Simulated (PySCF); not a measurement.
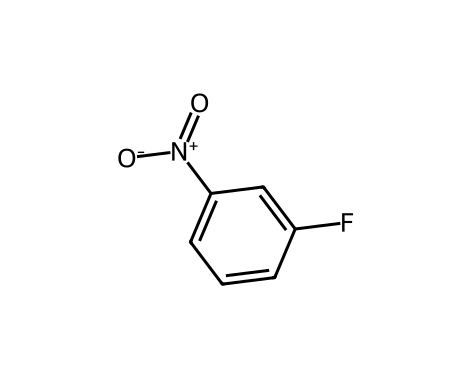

The drawing above gives the connectivity. The computed structure is the end point of a PBE0-D3(BJ)/def2-SVP optimisation. No frequency run is at hand to confirm it as a minimum.

What does the molecule look like in three dimensions?

The molecule is C6H4FNO2. Its SMILES string is `O=[N+]([O-])c1cccc(F)c1`. Independent rings (smallest set): 1 of 6 members, 1 of them aromatic. Among its groups: C–F bond. The point group is Cs. All atoms lie on one plane. Coordination: 1 N trigonal planar; 6 C trigonal planar.

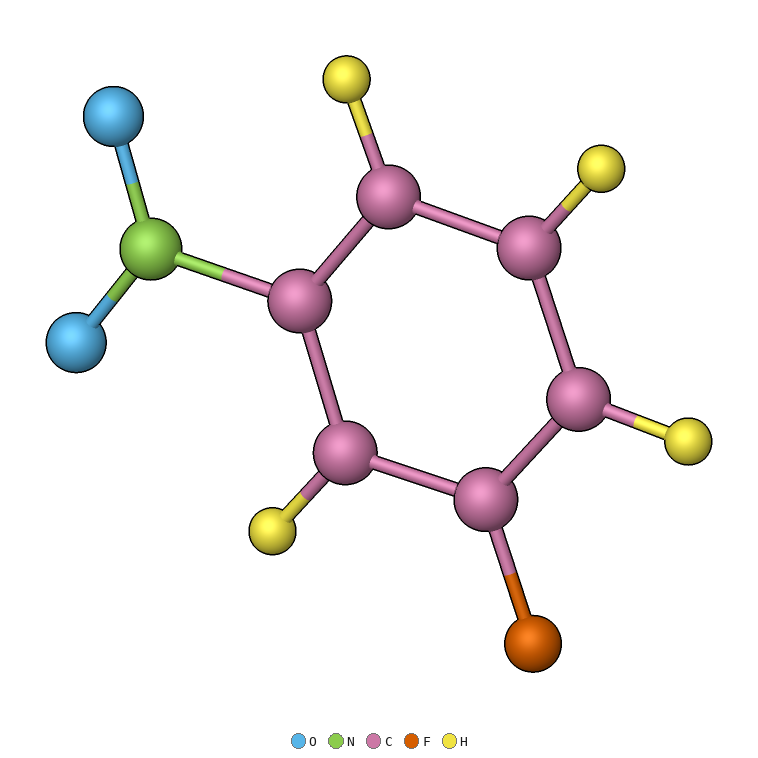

Run time: the PBE0-D3(BJ)/def2-SVP geometry optimisation behind this took 2.2 min (wall time) on one thread of Intel Xeon 6975P-C. Shared host.
